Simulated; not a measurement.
Si (Fd-3m, No. 227): the input geometry of an electronic-structure calculation (not necessarily at equilibrium).

Space group Fd-3m:1 (No. 227). a = 5.444 Å, b = 5.444 Å, c = 5.444 Å, α = 90.00°, β = 90.00°, γ = 90.00°
| atom | site | symmetry | x | y | z |
| --- | --- | --- | --- | --- | --- |
| Si | 8a | -43m | 0.0000 | 0.0000 | 0.0000 |

What will a HAADF-like image along [211] show? Simulation: incoherent imaging, intensity Z^1.6 per atom, probe width 0.50 Å, thin sample. The probe carries 25 % of its weight in a tail 2.5 times as wide.

The columns repeat on a rectangular net of 1.92 × 3.14 Å (plane group p2mm). All columns are alike (Si). The shortest distance between visible columns is 0.79 Å in projection. Along the beam the structure repeats every 6.67 Å (by the cell; the image doesn't show it).

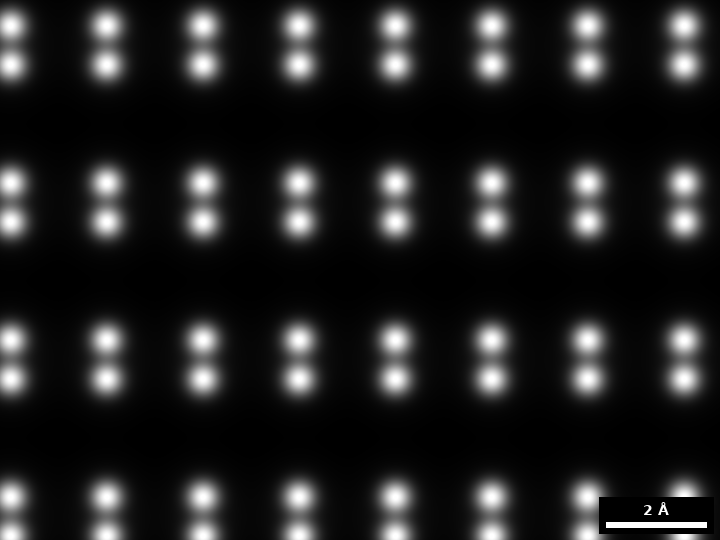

The simulated image.

A run of the r2SCAN single point behind this (2 atoms in its input) took 54 s of wall time on 2 threads (processor not recorded). The program was a development build.
